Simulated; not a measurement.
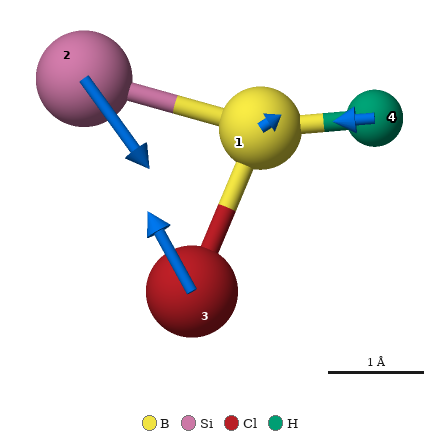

This is a relaxation of BSiHCl (multiplicity 2). The starting structure is drawn; blue arrows show the displacements, magnified 30 times. The two geometries are superimposed by the best rigid fit.

A ball-and-stick model, seen face on.

It is one of the separated reactants of a reaction.

These are results of an electronic-structure code, UKS PBE0-D4/def2-TZVP, not measurements. Settings: force threshold 0.005 eV/Å; at most 200 steps.

**What happened in the run?**

The atom that moves furthest after the best rigid fit is Si2 (0.039 Å). Largest moves by element: Si 0.039 Å, Cl 0.032 Å, H 0.015 Å, B 0.009 Å. Near-neighbour distances that change, for instance: B1–Si2 1.934 → 1.910 Å, B1–H4 1.208 → 1.185 Å, B1–Cl3 1.868 → 1.855 Å. Over 4 accepted moves (5 points after the start) the energy falls by 0.018 eV. Largest force component: 0.46 eV/Å at the start, 0.0026 eV/Å at the end. The line search rejected the trial step at point 4 of the run.

The PBE0-D4/def2-TZVP run behind this (4 atoms in its input) took 19 s of wall time on 2 threads of Arm Neoverse V1. Launch command: `dft run in.yaml --threads 2 --pin off --events-out ev --progress --plain --max-ram 4352MiB`. The host was shared, so the time is rough. The program was a development build.
